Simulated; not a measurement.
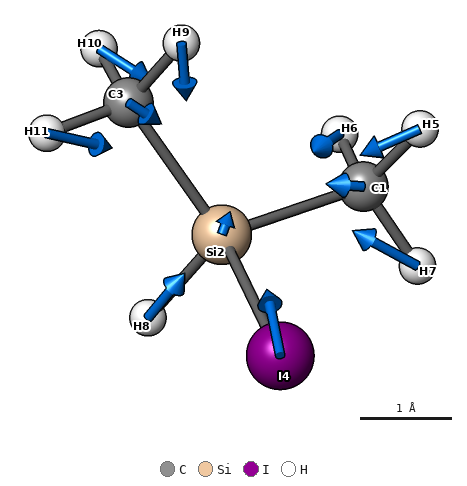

This is a relaxation of C₂H₇ISi. The starting structure is drawn; blue arrows show the displacements, 30 times their true length. The two geometries are superimposed by the best rigid fit.

The picture is a ball-and-stick view, seen at a tilt.

The start comes from PBE-D4/def2-SVP.

All numbers below come from RKS PBE0-D4/def2-TZVP.

The input:
```yaml
crystal:
  periodic: [false, false, false]
  atoms:
    - {symbol: C, position_ang: [-0.871201, 1.344200, -0.099460]}
    - {symbol: Si, position_ang: [-0.443846, -0.489393, -0.103529]}
    - {symbol: C, position_ang: [1.323684, -0.817437, 0.455976]}
    - {symbol: I, position_ang: [-0.712025, -1.355444, -2.422298]}
    - {symbol: H, position_ang: [-0.183244, 1.910450, -0.758807]}
    - {symbol: H, position_ang: [-0.783181, 1.749497, 0.930822]}
    - {symbol: H, position_ang: [-1.907932, 1.510091, -0.452771]}
    - {symbol: H, position_ang: [-1.419590, -1.263338, 0.740601]}
    - {symbol: H, position_ang: [2.047297, -0.281411, -0.190303]}
    - {symbol: H, position_ang: [1.457774, -0.464572, 1.500645]}
    - {symbol: H, position_ang: [1.557664, -1.899442, 0.419725]}
basis:
  gaussian: {orbitals: def2-TZVP}
hamiltonian: {xc: pbe0, dispersion: d4}
relax: {f_tol: 0.005, max_steps: 150}
```

### What did the optimiser do to the structure, and how much energy did it gain?

After 4 geometry steps the energy has fallen by 1.00 kcal/mol. Largest force component: 0.52 eV/Å at the start, 0.0044 eV/Å at the end. The atom that moves furthest after the best rigid fit is I4 (0.034 Å). By element the largest moves are I 0.034 Å, H 0.031 Å, C 0.017 Å, Si 0.009 Å. Near-neighbour distances that change, for instance: Si2–I4 2.490 → 2.461 Å, C1–Si2 1.883 → 1.862 Å, Si2–H8 1.505 → 1.486 Å, C1–H5 1.108 → 1.092 Å.

Run time: a run of the PBE0-D4/def2-TZVP relaxation behind this (11 atoms in its input) needed 21 s on 4 threads of Arm Neoverse V2. The command was `dft run in.yaml --threads 4 --pin off --events-out ev --progress --plain --max-ram 10444MiB`. The host was shared with other jobs. The program was a development build.
